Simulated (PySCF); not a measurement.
**NMR shielding calculation of C$_{2}$H$_{3}$Cl**

The run: NMR shielding calculation of C$_{2}$H$_{3}$Cl, SMILES C=CCl. Method and program: GIAO KT2/pcSseg-1 NMR shielding, non-relativistic, gas phase (PySCF 2.14.0).

The geometry comes from this level: GFN2-xTB, MD frame at 900 fs, 500 K. Figures and captions count atoms from 1; the log counts them from 0 in places.

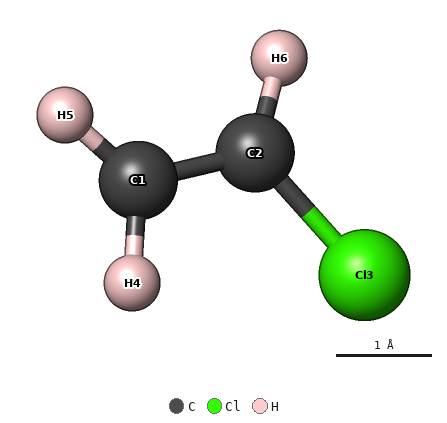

The input geometry (ball-and-stick view, seen at a tilt; atoms are numbered from 1 in the order of the input). Bond lengths as drawn: C–C 1.36 Å, C–Cl 1.73 Å and C–H 1.06 to 1.15 Å.

**Input**
```
{"job": {"kind": "nmr", "xc": "KT2", "basis": "pcSseg-1", "pop": false}, "charge": 0, "multiplicity": 1}
C      0.588417     2.296713    -1.195807
C      0.609492     2.010326    -2.526229
Cl     0.911335     0.373442    -3.011897
H      0.765236     1.375674    -0.611930
H      0.487881     3.253613    -0.756936
H      0.230953     2.736709    -3.340378
```

The first line tells a small driver script what to run in PySCF; the rest is the geometry in Å.

Hardware: 1 CPU thread, shared host.

Run as:
```bash
OMP_NUM_THREADS=1 python <driver script> task.json out
```

**The program's output**
```
coarse grid: 5656 points
cycle   1  E = -542.8835390278  dE =  1.530e-01  |g| = 3.364e-01  |ddm| = 2.125e+00
cycle   2  E = -542.8286599673  dE =  5.488e-02  |g| = 5.372e-01  |ddm| = 7.129e-01
cycle   3  E = -542.9004614865  dE = -7.180e-02  |g| = 1.883e-01  |ddm| = 5.728e-01
cycle   4  E = -542.9111385478  dE = -1.068e-02  |g| = 1.197e-02  |ddm| = 1.784e-01
cycle   5  E = -542.9111646966  dE = -2.615e-05  |g| = 6.910e-03  |ddm| = 1.744e-02
cycle   6  E = -542.9111764917  dE = -1.180e-05  |g| = 2.190e-03  |ddm| = 9.332e-03
cycle   7  E = -542.9111778353  dE = -1.344e-06  |g| = 3.232e-04  |ddm| = 2.588e-03
final grid: 50280 points
cycle   8  E = -542.9199246196  dE = -5.109e-05  |g| = 1.992e-02  |ddm| = 2.864e-02
cycle   9  E = -542.9197852540  dE =  1.394e-04  |g| = 2.843e-02  |ddm| = 4.178e-02
cycle  10  E = -542.9199899451  dE = -2.047e-04  |g| = 3.959e-03  |ddm| = 3.202e-02
cycle  11  E = -542.9199946524  dE = -4.707e-06  |g| = 4.575e-04  |ddm| = 4.946e-03
cycle  12  E = -542.9199946946  dE = -4.216e-08  |g| = 2.108e-04  |ddm| = 5.199e-04
cycle  13  E = -542.9199947070  dE = -1.246e-08  |g| = 3.380e-05  |ddm| = 1.935e-04
cycle  14  E = -542.9199947074  dE = -3.370e-10  |g| = 7.919e-06  |ddm| = 4.483e-05
```

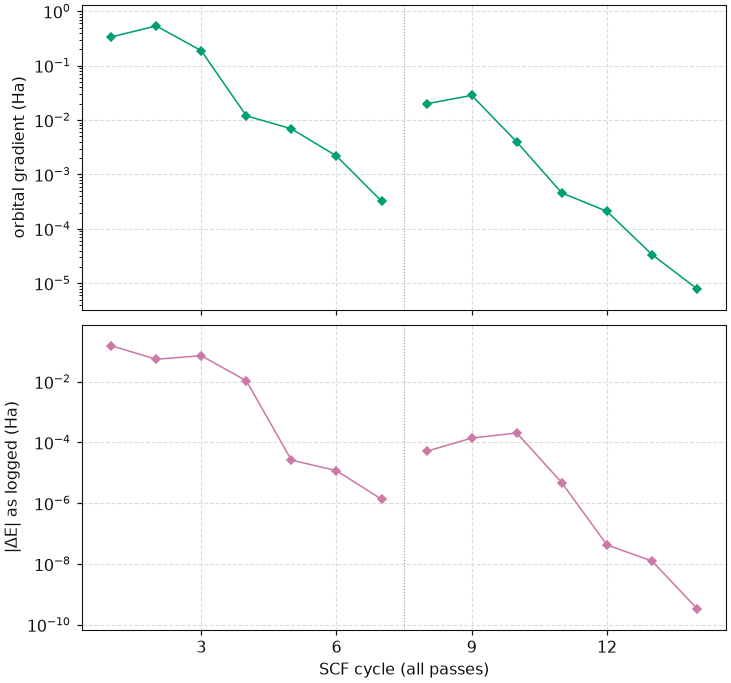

Convergence of the self-consistent field: orbital gradient and size of the energy change against the SCF cycle. The dotted line marks the change from a coarse to the final integration grid. The first 7 cycles use a coarse grid, the final grid takes over at cycle 8, and the field converges after 14 cycles in all.

```
converged SCF energy = -542.9199947074

GIAO shielding tensors (ppm)
atom      isotropic    diamagn.    paramagn.     s11        s22        s33       span
  0 C       58.600     257.516    -198.916    -52.519     88.870    139.447    191.966
  1 C       41.004     256.813    -215.809    -60.647     72.307    111.351    171.998
  2 Cl     669.955    1150.115    -480.160    474.451    562.922    972.492    498.041
  3 H       25.133      31.978      -6.845     21.239     23.476     30.683      9.444
  4 H       25.643      29.821      -4.178     21.830     25.922     29.178      7.348
  5 H       23.831      25.087      -1.256     20.530     24.532     26.432      5.902
```

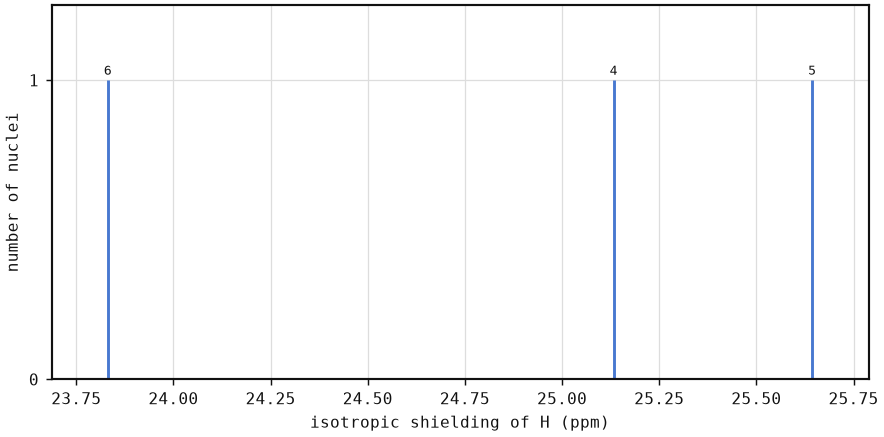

Isotropic shieldings of the hydrogen nuclei in this fixed geometry, labelled by atom number; shielding grows to the right, so chemical shift grows to the left. The least shielded is H6 (23.8 ppm), the most shielded H5 (25.6 ppm).

**Key numbers**

```tsv
quantity	value
outcome	converged
total energy	−542.919995 hartree
HOMO	−6.33 eV
LUMO	−1.48 eV
dipole moment	1.35 D
isotropic shielding, C	41.0 to 58.6 ppm
isotropic shielding, Cl	670.0 ppm
isotropic shielding, H	23.8 to 25.6 ppm
wall time	3.1 s
peak memory	0.35 GiB
```

Hardware: one thread of AMD EPYC 7B13. The machine was shared with other jobs.
